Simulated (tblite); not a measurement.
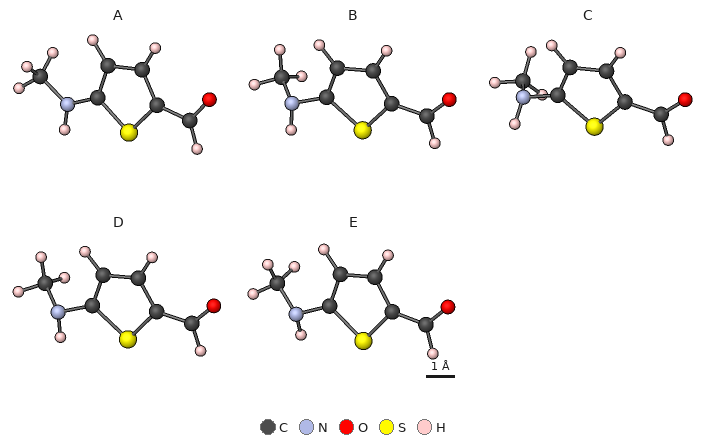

5 geometries from one relaxation of C₆H₇NOS (charge −1, multiplicity 2), in shuffled order. The picture is a ball-and-stick view, seen at a tilt.

The calculation used GFN2-xTB geometry optimisation, gas phase (tblite). 

Question: Order the frames from highest to lowest energy.

Answer: A, E, D, B, C. They are steps 0, 67, 76, 84, 127, at +51.6 kJ/mol, +10.3 kJ/mol, +8.65 kJ/mol, +4.74 kJ/mol relative to the last. The atom that moves furthest after the best rigid fit is an H atom (1.84 Å). By element the largest moves are H 1.84 Å, N 0.83 Å, C 0.73 Å, O 0.50 Å, S 0.32 Å. Near-neighbour distances that change, for instance: C–S 1.718 → 1.783 Å, C–N 1.347 → 1.405 Å, C–C 1.429 → 1.384 Å, C–S 1.733 → 1.774 Å. Bond angles that change, for instance: C–N–H 118.1° → 109.0°, C–N–C 123.2° → 114.2°, C–C–O 117.6° → 126.6°. After 127 geometry steps the energy has fallen by 51.6 kJ/mol. The run took 0.73 s on 1 thread of Arm Neoverse V2 (shared host).
